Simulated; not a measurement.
# Dielectric response of LiF (110) films, part 2 of 5

Wanted: ε of rocksalt LiF (110) by finite fields on slabs, and the band edges against the vacuum where run.

Plane-wave DFT, PBEsol, built-in PAW.

So far, gap on the k-mesh (eV): step 2 (relaxing the film, 10 atoms, units 5) 6.19.

## Step 3: Single point on the relaxed film, 10 atoms, units 5

The film was relaxed beforehand; a single point on the relaxed positions gives its levels and potential.

input.yaml

```yaml
crystal:
  lattice:
    - [2.84964033, 0.0, 0.0]
    - [0.0, 4.03, 0.0]
    - [0.0, 0.0, 23.6992806564]
  atoms:
    - { symbol: Li, position: [0.5, 0.5, 0.38755454] }
    - { symbol: F, position: [0.5, 0.0, 0.3825148875] }
    - { symbol: Li, position: [0.0, 0.0, 0.4369794938] }
    - { symbol: F, position: [0.0, 0.5, 0.4393291687] }
    - { symbol: Li, position: [0.5, 0.5, 0.4999999997] }
    - { symbol: F, position: [0.5, 0.0, 0.5000000011] }
    - { symbol: Li, position: [0.0, 0.0, 0.5630205063] }
    - { symbol: F, position: [0.0, 0.5, 0.5606708313] }
    - { symbol: Li, position: [0.5, 0.5, 0.6124454591] }
    - { symbol: F, position: [0.5, 0.0, 0.6174851124] }
kpoints:
  mp_grid: { grid: [10, 6, 1] }
hamiltonian:
  xc: pbesol
scf:
  occupations: { method: fixed }
  convergence: { dr2_threshold: 1.0e-09 }
efield:
  axis: 3
  dipole_correction: true
  ramp_position: 0.97
  ramp_width: 0.06
output:
  eigenvalues: true
  write_potential: true
  write_density: true
  volumetric_format: npy
```

Command:

```bash
$ dft run input.yaml --threads 4 --pin off --max-ram 6144MiB --backend cpu --events-out ev --progress --plain --runs-dir out
```

Numbers of over 12 decimals in the logs are rounded to 6 here.

The log of the run:

```text
[...]
Crystal: 10 atoms, lattice volume = 272.164 Å³
Basis set: ecut = 420 eV, 5335 PW (Γ)
Bands: 35, of which v1, the nominal top of the filled ones, is band 25 counted from 1 (24 counted from 0)
Symmetry: 4 space group operations
k-points: 24 of 60
[...]
SCF iter   1: F=—  HF=-5031.616393 eV  |F-HF|=—  |Δ(HF+E_count)|=         —  Δρ=7.68e-3  dr2=9.86e-2  ethr=1.77e-3  p=-0.000 e·Å  D=-1.46e-8 V/Å  ΔV_dip=0.00 eV  dr2_dipole=1.10e-9  V_vac-E_F(+/−)=6.87/6.87 eV  ⟨swp⟩=5.5  Hψ=3375  notcnv=0  defer=175
[...]
SCF iter   9: F=-5031.585472 eV  HF=-5031.585472 eV  |F-HF|=7.69e-10  |Δ(HF+E_count)|=   5.08e-9  Δρ=8.37e-7  dr2=9.38e-10  ethr=2.00e-12  p=-0.000 e·Å  D=-6.96e-8 V/Å  ΔV_dip=0.00 eV  dr2_dipole=1.07e-14  V_vac-E_F(+/−)=7.15/7.15 eV  ⟨swp⟩=15.2  Hψ=5312  notcnv=0
SCF 1 converged in 9 iterations: F = -5031.585472 eV  dr2 = 9.38e-10
[...]
SCF converged after 9 iterations
Free energy (F): -5031.585472 eV
[...]
Internal energy: -5031.585472 eV  (E = F + TS)
E sigma→0 (E₀):  -5031.585472 eV
Fermi energy:    -4.511446 eV
Dipole field:    D = 0.000000 V/Å  (p = 0.000000 e·Å, saw-weighted, corrected)
Work function:   Φ+ = 7.1482 eV   Φ− = 7.1482 eV
[...]
--- Band table (eV; the first three rows and the last of 24) ---
  k-point 0: bands = [... 21 lower, -5.1408, -5.0330, -4.5115, -4.5114, 1.6738, 1.7245, 2.7480, 3.3095, ... 6 higher]
  k-point 1: bands = [... 21 lower, -5.1668, -5.0259, -4.5237, -4.5190, 1.9173, 1.9544, 3.0046, 3.5569, ... 6 higher]
  k-point 2: bands = [... 21 lower, -5.1708, -5.0334, -4.5491, -4.5321, 2.6013, 2.6195, 3.7643, 4.2796, ... 6 higher]
  k-point 23: bands = [... 21 lower, -5.3124, -5.3087, -5.2820, -4.7898, 4.7490, 5.3552, 6.3028, 7.5756, ... 6 higher]
```

Run time: 6 s. Hardware: 4 threads of Arm Neoverse V2, shared host; peak memory 0.62 GiB.

The column dr2 measures how far the density is from self-consistency, as an energy; F and HF (Harris–Foulkes) agree once it is small.

This step gave:

```
gap on the k-mesh             : 6.185 eV
dipole along the normal       : 7.46e-8 e·Å
electron affinity, upper face : 0.9630 eV
```

Running mean over 1.425 Å of the planar mean; the ramp of the sawtooth is left out. Electron's electrostatic potential energy less the highest filled level against z:

| z (Å) | electron's electrostatic potential energy less the highest filled level (eV) |
| --- | --- |
| 3 | 7.15 |
| 4 | 7.15 |
| 5 | 7.15 |
| 6 | 7.15 |
| 7 | 7.11 |
| 8 | 5.98 |
| 9 | 0.485 |
| 10 | -0.748 |
| 11 | 0.295 |
| 12 | 0.242 |
| 13 | 0.129 |
| 14 | -0.844 |
| 15 | 1.69 |
| 16 | 6.80 |
| 17 | 7.13 |
| 18 | 7.15 |
| 19 | 7.15 |
| 20 | 7.15 |

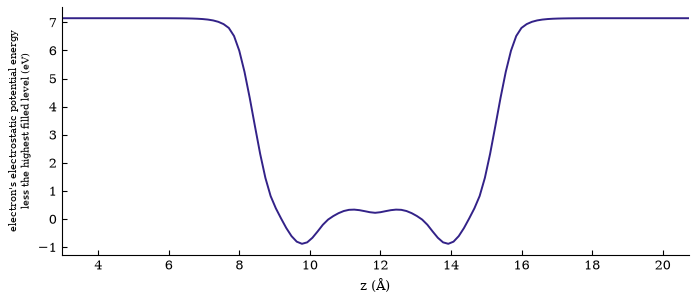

Electron's electrostatic potential energy less the highest filled level, plotted against z.

The gap is 6.19 eV, with the valence edge 7.15 eV and the conduction edge 0.96 eV under the upper vacuum level.

## Step 4: Single point, 10 atoms, units 5, field 0.1 V/Å

A sawtooth potential applies the field, turning back in the middle of the vacuum. With the dipole correction the typed value is the field outside the slab. The induced dipole is small, so the SCF threshold is tight.

input.yaml: that of step 3 with these lines changed.

```diff
@@ -22,3 +22,3 @@
   occupations: { method: fixed }
-  convergence: { dr2_threshold: 1.0e-09 }
+  convergence: { dr2_threshold: 1.0e-10 }
 efield:
@@ -28,4 +28,4 @@
   ramp_width: 0.06
+  amplitude: 0.1
 output:
-  eigenvalues: true
   write_potential: true
```

The log of the run:

```text
[...]
Crystal: 10 atoms, lattice volume = 272.164 Å³
Basis set: ecut = 420 eV, 5335 PW (Γ)
Bands: 35, of which v1, the nominal top of the filled ones, is band 25 counted from 1 (24 counted from 0)
Symmetry: 4 space group operations
k-points: 24 of 60
[...]
SCF iter   1: F=—  HF=-5035.406168 eV  |F-HF|=—  |Δ(HF+E_count)|=         —  Δρ=5.89e-2  dr2=1.07e1  ethr=3.10e-3  p=0.053 e·Å  D=3.53e-2 V/Å  ΔV_dip=-0.84 eV  dr2_dipole=8.64e-4  V_vac-E_F(+/−)=15.53/14.22 eV  ⟨swp⟩=5.6  Hψ=3410  notcnv=0  defer=177
[...]
SCF iter  12: F=-5031.586762 eV  HF=-5031.586762 eV  |F-HF|=7.28e-12  |Δ(HF+E_count)|=  7.37e-11  Δρ=7.83e-8  dr2=7.20e-12  ethr=1.00e-12  p=0.026 e·Å  D=1.72e-2 V/Å  ΔV_dip=-0.41 eV  dr2_dipole=1.27e-14  V_vac-E_F(+/−)=7.87/6.13 eV  ⟨swp⟩=16.3  Hψ=4621  notcnv=0
SCF 1 converged in 12 iterations: F = -5031.586762 eV  dr2 = 7.20e-12
[...]
SCF converged after 12 iterations
[...]
Free energy (F): -5031.586762 eV
[...]
Internal energy: -5031.586762 eV  (E = F + TS)
E sigma→0 (E₀):  -5031.586762 eV
Fermi energy:    -4.380577 eV
Dipole field:    D = 0.017152 V/Å  (p = 0.025798 e·Å, saw-weighted, corrected)
Work function:   not extracted (applied field tilts the vacuum); planar V_es + V_field profile in the machine report
[...]
--- Band table (eV; the first three rows and the last of 24) ---
  k-point 0: bands = [... 21 lower, -5.1409, -5.0000, -4.6429, -4.3806, 1.4092, 1.9685, 2.4064, 3.5040, ... 6 higher]
  k-point 1: bands = [... 21 lower, -5.1671, -4.9858, -4.6529, -4.3902, 1.6479, 2.2042, 2.6600, 3.7523, ... 6 higher]
  k-point 2: bands = [... 21 lower, -5.2108, -4.9681, -4.6723, -4.4090, 2.3318, 2.8727, 3.4089, 4.4703, ... 6 higher]
  k-point 23: bands = [... 21 lower, -5.3843, -5.3297, -5.1699, -4.7657, 4.7191, 5.3807, 6.2976, 7.3746, ... 6 higher]
```

The job ended after 6.7 s (4 threads; peak memory 0.61 GiB).

Numbers from this step:

| Quantity | Value |
| --- | --- |
| gap on the k-mesh | 5.790 eV |
| dipole along the normal | 0.02580 e·Å |

The dipole is 0.0258 e·Å, and the gap on the mesh 5.790 eV.

## Step 5: Atoms held, 10 atoms, units 5, field -0.1 V/Å

input.yaml: that of step 4 with these lines changed.

```diff
@@ -28,3 +28,3 @@
   ramp_width: 0.06
-  amplitude: 0.1
+  amplitude: -0.1
 output:
```

The log of the run:

```text
[...]
Crystal: 10 atoms, lattice volume = 272.164 Å³
Basis set: ecut = 420 eV, 5335 PW (Γ)
Bands: 35, of which v1, the nominal top of the filled ones, is band 25 counted from 1 (24 counted from 0)
Symmetry: 4 space group operations
k-points: 24 of 60
[...]
k-point 0: bands = [... 21 lower, -5.1409, -5.0000, -4.6429, -4.3806, 1.4092, 1.9685, 2.4064, 3.5040, ... 6 higher]
  k-point 1: bands = [... 21 lower, -5.1671, -4.9858, -4.6529, -4.3902, 1.6479, 2.2042, 2.6600, 3.7523, ... 6 higher]
  k-point 2: bands = [... 21 lower, -5.2108, -4.9681, -4.6723, -4.4090, 2.3318, 2.8727, 3.4089, 4.4703, ... 6 higher]
  k-point 23: bands = [... 21 lower, -5.3843, -5.3297, -5.1699, -4.7657, 4.7191, 5.3807, 6.2976, 7.3746, ... 6 higher]
[key lines of the parts left out:]
SCF converged after 12 iterations
Free energy (F): -5031.586762 eV
Fermi energy:    -4.380578 eV
Dipole field:    D = -0.017152 V/Å  (p = -0.025798 e·Å, saw-weighted, corrected)
```

Run time: 6.8 s. Hardware: 4 threads; peak memory 0.61 GiB; 26 s of CPU time.

The dipole is -0.0258 e·Å, and the gap on the mesh 5.790 eV.

## Step 6: Response with the atoms held, 10 atoms, units 5

This step: plane-wave DFT, PBEsol, built-in PAW; response to a field along the normal, atoms held.

The two fields give this film's response with the atoms held: the electronic part.

Numbers from this step:

| Quantity | Value |
| --- | --- |
| equivalent conductor thickness p/(ε₀AE) | 4.065 Å |
| distance between the outer atoms | 5.569 Å |
| thickness | 7.124 Å |

Local field over the applied field, running mean. From the potentials at -0.1 and 0.1 V/Å; running mean over 1.425 Å, taken twice. Table of local field over applied field by z:

| z (Å) | local field over applied field |
| --- | --- |
| 6 | 0.995 |
| 8 | 0.763 |
| 10 | 0.451 |
| 12 | 0.483 |
| 14 | 0.447 |
| 16 | 0.839 |
| 18 | 0.997 |

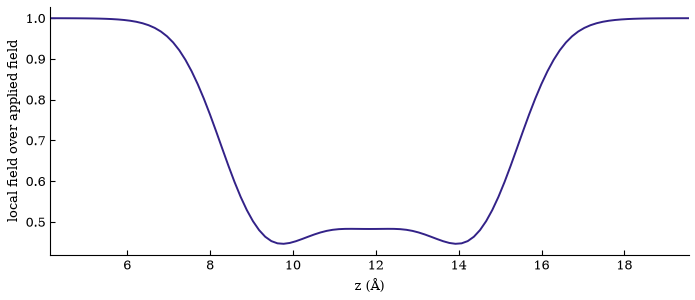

Local field over applied field, plotted against z.

The induced electron density oscillates, so the rows of the table below give means over windows of 2 Å about each position, cut where the curve ends. Its maxima inside the range that stand out by 2 % of the span (Å: e/Å³ per V/Å): 8.4: 0.00266, 9.2: 0.00129, 9.9: -4.1e-4, 10.7: 1.3e-4, 11.3: 4.4e-4, 12.0: 3.9e-4, 12.7: 1.7e-4, 13.5: 8.3e-4, 14.1: 6.2e-4, 14.8: -5.8e-4. Its minima: 8.9: 5.8e-4, 9.6: -6.2e-4, 10.2: -8.3e-4, 11.0: -1.7e-4, 11.7: -3.9e-4, 12.4: -4.4e-4, 13.0: -1.3e-4, 13.8: 4.1e-4, 14.5: -0.00129, 15.3: -0.00266.

Electrons, planar mean, per unit field. Table of induced electron density by z; means over each step:

| z (Å) | induced electron density (e/Å³ per V/Å) |
| --- | --- |
| 6 | 6.5e-5 |
| 8 | 0.00143 |
| 10 | -1.0e-4 |
| 12 | 1.2e-5 |
| 14 | -5.9e-5 |
| 16 | -0.00132 |
| 18 | -3.2e-5 |

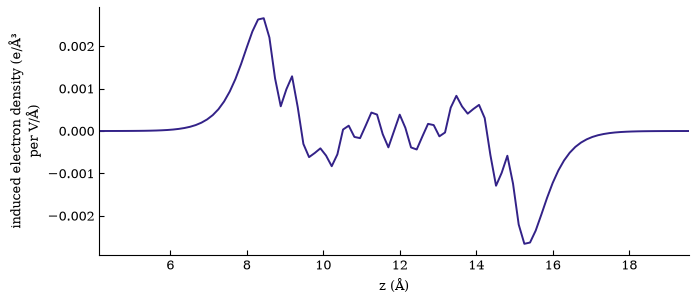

Induced electron density against z.

By hand: between -0.1 and 0.1 V/Å the dipole changes by 0.05160 e·Å, a slope of 0.2580 e·Å²/V. A perfect conductor of thickness t has p = ε₀AEt, so t = 180.95 × 0.2580 / 11.484 = 4.06 Å (e/ε₀ = 180.95 V·Å, A in Å²).

The induced dipole is that of a conductor 4.06 Å thick.

## Step 7: Relaxing in the field, 10 atoms, field 0.05 V/Å

This step: plane-wave DFT, PBEsol, built-in PAW.

Now the atoms may follow the field. A weak field makes forces of meV/Å to tens of meV/Å, so the force tolerance is set well below the usual one.

input.yaml: that of step 5 with these lines changed.

```diff
@@ -28,3 +28,6 @@
   ramp_width: 0.06
-  amplitude: -0.1
+  amplitude: 0.05
+relax:
+  f_tol: 0.0006
+  max_steps: 70
 output:
```

The log of the run:

```text
[...]
Crystal: 10 atoms, lattice volume = 272.164 Å³
Basis set: ecut = 420 eV, 5335 PW (Γ), exchange–correlation on 40×54×320 points (8 copies of the dense FFT grid, shifted against one another)
Bands: 35, of which v1, the nominal top of the filled ones, is band 25 counted from 1 (24 counted from 0)
Symmetry: 4 space group operations
k-points: 24 of 60
[...]
SCF iter   1: F=—  HF=-5035.404451 eV  |F-HF|=—  |Δ(HF+E_count)|=         —  Δρ=5.89e-2  dr2=1.07e1  ethr=3.10e-3  p=0.027 e·Å  D=1.77e-2 V/Å  ΔV_dip=-0.42 eV  dr2_dipole=2.16e-4  V_vac-E_F(+/−)=15.21/14.55 eV  ⟨swp⟩=5.6  Hψ=3406  notcnv=0  defer=178
[...]
SCF iter  12: F=-5031.585791 eV  HF=-5031.585791 eV  |F-HF|=2.91e-11  |Δ(HF+E_count)|=  8.19e-12  Δρ=7.46e-8  dr2=5.77e-12  ethr=1.00e-12  p=0.013 e·Å  D=8.58e-3 V/Å  ΔV_dip=-0.20 eV  dr2_dipole=1.13e-14  V_vac-E_F(+/−)=7.51/6.63 eV  ⟨swp⟩=7.0  Hψ=3694  notcnv=0
SCF 1 converged in 12 iterations: F = -5031.585791 eV  dr2 = 5.77e-12
[...]
relax step   1: F+E_penalty+E_count = -5031.58579141 eV  Δ(F+E_penalty+E_count) = +0.000e0 eV  max|allowed force component| = 2.753e-2 eV/Å  Δτ_max = 0.0000 Å  (12 SCF iters, accepted)
[...]
SCF iter   7: F=-5031.585966 eV  HF=-5031.585966 eV  |F-HF|=4.46e-11  |Δ(HF+E_count)|=  4.58e-10  Δρ=1.41e-7  dr2=1.61e-11  ethr=1.00e-12  p=0.018 e·Å  D=1.19e-2 V/Å  ΔV_dip=-0.28 eV  dr2_dipole=2.12e-14  V_vac-E_F(+/−)=7.49/6.69 eV  ⟨swp⟩=6.6  Hψ=3650  notcnv=0
SCF 2 converged in 7 iterations: F = -5031.585966 eV  dr2 = 1.61e-11
relax step   2: F+E_penalty+E_count = -5031.58596640 eV  Δ(F+E_penalty+E_count) = -1.750e-4 eV  max|allowed force component| = 1.741e-2 eV/Å  Δτ_max = 0.0022 Å  (7 SCF iters, accepted)
SCF iter   1: F=—  HF=-5031.586038 eV  |F-HF|=—  |Δ(HF+E_count)|=         —  Δρ=6.03e-5  dr2=5.65e-5  ethr=3.84e-7  p=0.018 e·Å  D=1.19e-2 V/Å  ΔV_dip=-0.28 eV  dr2_dipole=2.35e-5  V_vac-E_F(+/−)=7.50/6.70 eV  ⟨swp⟩=2.9  Hψ=1670  notcnv=0  defer=192
[...]
SCF iter   7: F=-5031.586027 eV  HF=-5031.586027 eV  |F-HF|=1.00e-11  |Δ(HF+E_count)|=  5.00e-11  Δρ=1.12e-7  dr2=9.68e-12  ethr=1.00e-12  p=0.022 e·Å  D=1.47e-2 V/Å  ΔV_dip=-0.35 eV  dr2_dipole=3.81e-13  V_vac-E_F(+/−)=7.49/6.75 eV  ⟨swp⟩=6.0  Hψ=3572  notcnv=0
SCF 3 converged in 7 iterations: F = -5031.586027 eV  dr2 = 9.68e-12
relax step   3: F+E_penalty+E_count = -5031.58602660 eV  Δ(F+E_penalty+E_count) = -6.020e-5 eV  max|allowed force component| = 2.598e-3 eV/Å  Δτ_max = 0.0010 Å  (7 SCF iters, accepted)
SCF iter   1: F=—  HF=-5031.586013 eV  |F-HF|=—  |Δ(HF+E_count)|=         —  Δρ=1.22e-5  dr2=1.05e-6  ethr=8.38e-8  p=0.022 e·Å  D=1.47e-2 V/Å  ΔV_dip=-0.35 eV  dr2_dipole=1.56e-7  V_vac-E_F(+/−)=7.49/6.75 eV  ⟨swp⟩=2.2  Hψ=1482  notcnv=0  defer=136
[...]
SCF iter   5: F=-5031.586028 eV  HF=-5031.586028 eV  |F-HF|=9.37e-11  |Δ(HF+E_count)|=  5.09e-11  Δρ=1.75e-7  dr2=2.76e-11  ethr=1.00e-12  p=0.022 e·Å  D=1.49e-2 V/Å  ΔV_dip=-0.35 eV  dr2_dipole=9.53e-14  V_vac-E_F(+/−)=7.49/6.76 eV  ⟨swp⟩=4.9  Hψ=4252  notcnv=0
SCF 4 converged in 5 iterations: F = -5031.586028 eV  dr2 = 2.76e-11
relax step   4: F+E_penalty+E_count = -5031.58602826 eV  Δ(F+E_penalty+E_count) = -1.661e-6 eV  max|allowed force component| = 4.564e-4 eV/Å  Δτ_max = 0.0004 Å  (5 SCF iters, accepted)
NSCF: frozen V_eff on 24 k-points
[...]
SCF converged after 5 iterations
[...]
Free energy (F): -5031.586028 eV
[...]
Internal energy: -5031.586028 eV  (E = F + TS)
E sigma→0 (E₀):  -5031.586028 eV
Fermi energy:    -4.500940 eV
Dipole field:    D = 0.014865 V/Å  (p = 0.022358 e·Å, saw-weighted, corrected)
Work function:   not extracted (applied field tilts the vacuum); planar V_es + V_field profile in the machine report
[...]
--- Forces (eV/Å), atoms counted from 1 ---
  atom   1  Li     0.00000000     0.00000000    -0.00026988
  atom   2  F      0.00000000     0.00000000    -0.00006169
  atom   3  Li     0.00000000     0.00000000     0.00045621
  atom   4  F      0.00000000     0.00000000     0.00006236
  atom   5  Li     0.00000000     0.00000000    -0.00031229
  atom   6  F      0.00000000     0.00000000    -0.00002134
  atom   7  Li     0.00000000     0.00000000     0.00035980
  atom   8  F      0.00000000     0.00000000    -0.00003233
  atom   9  Li     0.00000000     0.00000000    -0.00017283
  atom  10  F      0.00000000     0.00000000    -0.00001021
  max |Σ_I F_I| component: 2.19e-6 eV/Å
--- Band table (eV; the first three rows and the last of 24) ---
  k-point 0: bands = [... 21 lower, -5.1436, -5.0335, -4.5213, -4.5009, 1.6241, 1.7719, 2.6935, 3.3783, ... 6 higher]
  k-point 1: bands = [... 21 lower, -5.1696, -5.0262, -4.5313, -4.5106, 1.8639, 2.0060, 2.9492, 3.6261, ... 6 higher]
  k-point 2: bands = [... 21 lower, -5.1721, -5.0330, -4.5532, -4.5272, 2.5454, 2.6751, 3.7053, 4.3500, ... 6 higher]
  k-point 23: bands = [... 21 lower, -5.3179, -5.3088, -5.2764, -4.7904, 4.7489, 5.3575, 6.3005, 7.5657, ... 6 higher]
--- Relaxed structure (4 steps of the walk, 4 accepted, 0 SCFs on fresh bases) ---
  F+E_penalty+E_count = -5031.58602826 eV   max|allowed force component| = 4.564e-4 eV/Å
  atoms:
    - { symbol: Li, position: [0.5, 0.500000, 0.387667] }
    - { symbol: F, position: [0.5, 0.0, 0.382383] }
    - { symbol: Li, position: [0.0, 0.0, 0.437008] }
    - { symbol: F, position: [0.0, 0.500000, 0.439299] }
    - { symbol: Li, position: [0.5, 0.500000, 0.500112] }
    - { symbol: F, position: [0.5, 0.0, 0.499887] }
    - { symbol: Li, position: [0.0, 0.0, 0.563043] }
    - { symbol: F, position: [0.0, 0.500000, 0.560661] }
    - { symbol: Li, position: [0.5, 0.500000, 0.612564] }
    - { symbol: F, position: [0.5, 0.0, 0.617377] }
```

Elapsed: 15 s, on 4 threads; peak memory 0.57 GiB; 57 s of CPU time.

Hardly anything moved in the relaxation; the energy changed by under 0.2 meV an atom.

Numbers from this step:

* gap on the k-mesh: 6.125 eV
* dipole along the normal: 0.02236 e·Å

The relaxation took 4 steps and lowered the energy by 2.4e-4 eV; the largest force on the free atoms ends at 4.6e-4 eV/Å.

The dipole is 0.0224 e·Å, and the gap on the mesh 6.125 eV.

## Step 8: Relaxing in the field, 10 atoms, field -0.05 V/Å

The opposite sign, again from the field-free geometry; the difference of the two cancels what relaxes without a field.

input.yaml: that of step 7 with these lines changed.

```diff
@@ -28,3 +28,3 @@
   ramp_width: 0.06
-  amplitude: 0.05
+  amplitude: -0.05
 relax:
```

The log of the run:

```text
[...]
Crystal: 10 atoms, lattice volume = 272.164 Å³
Basis set: ecut = 420 eV, 5335 PW (Γ), exchange–correlation on 40×54×320 points (8 copies of the dense FFT grid, shifted against one another)
Bands: 35, of which v1, the nominal top of the filled ones, is band 25 counted from 1 (24 counted from 0)
Symmetry: 4 space group operations
k-points: 24 of 60
[...]
- { symbol: F, position: [0.5, 0.0, 0.382623] }
    - { symbol: Li, position: [0.0, 0.0, 0.436957] }
    - { symbol: F, position: [0.0, 0.500000, 0.439339] }
    - { symbol: Li, position: [0.5, 0.500000, 0.499888] }
    - { symbol: F, position: [0.5, 0.0, 0.500113] }
    - { symbol: Li, position: [0.0, 0.0, 0.562992] }
    - { symbol: F, position: [0.0, 0.500000, 0.560701] }
    - { symbol: Li, position: [0.5, 0.500000, 0.612333] }
    - { symbol: F, position: [0.5, 0.0, 0.617617] }
[key lines of the parts left out:]
SCF converged after 5 iterations
Free energy (F): -5031.586028 eV
Fermi energy:    -4.500940 eV
Dipole field:    D = -0.014865 V/Å  (p = -0.022358 e·Å, saw-weighted, corrected)
```

Elapsed: 15 s, on 4 threads; peak memory 0.56 GiB.

Hardly anything moved in the relaxation; the energy changed by under 0.2 meV an atom.

The relaxation took 4 steps and lowered the energy by 2.4e-4 eV; the largest force on the free atoms ends at 4.6e-4 eV/Å.

The dipole is -0.0224 e·Å, and the gap on the mesh 6.125 eV.

## Step 9: Response with the atoms relaxed, 10 atoms, units 5

This step: plane-wave DFT, PBEsol, built-in PAW; response to a field along the normal, atoms relaxed.

The two relaxed runs give the static response.

Numbers from this step:

```
equivalent conductor thickness p/(ε₀AE) : 7.046 Å
```

Local field over the applied field, running mean. From the potentials at -0.05 and 0.05 V/Å; running mean over 1.425 Å, taken twice. The local field over applied field by z:

| z (Å) | local field over applied field |
| --- | --- |
| 5 | 1.000 |
| 6 | 0.995 |
| 7 | 0.913 |
| 8 | 0.536 |
| 9 | 0.206 |
| 10 | 0.0330 |
| 11 | 0.128 |
| 12 | 0.143 |
| 13 | 0.0947 |
| 14 | 0.0360 |
| 15 | 0.295 |
| 16 | 0.654 |
| 17 | 0.966 |
| 18 | 0.997 |
| 19 | 1.000 |

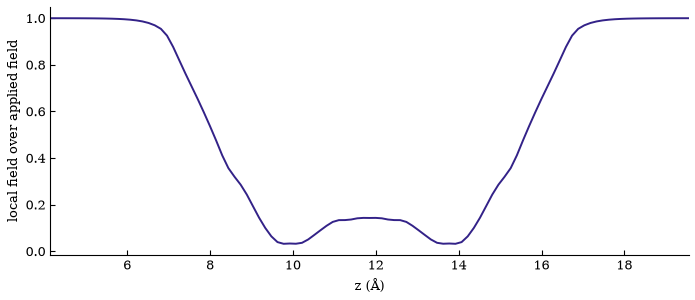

Local field over applied field against z.

The induced dipole is that of a conductor 7.05 Å thick.

[end of part 2 of 5]

[Logs are printed without paths, hosts, clocks, repeated set-up lines and the standing remarks that a program may print on its own settings, such as how far it seeks lower states.]

[Hosts, paths, dates, database ids (printed as entryN), source tags and the programs' standing remarks are cut or masked in the printed files.]

[Maps of the electrostatic potential energy from the program leave out the sawtooth potential of an applied field or a dipole correction, so their vacuum need not be flat; planar profiles and work functions include it.]
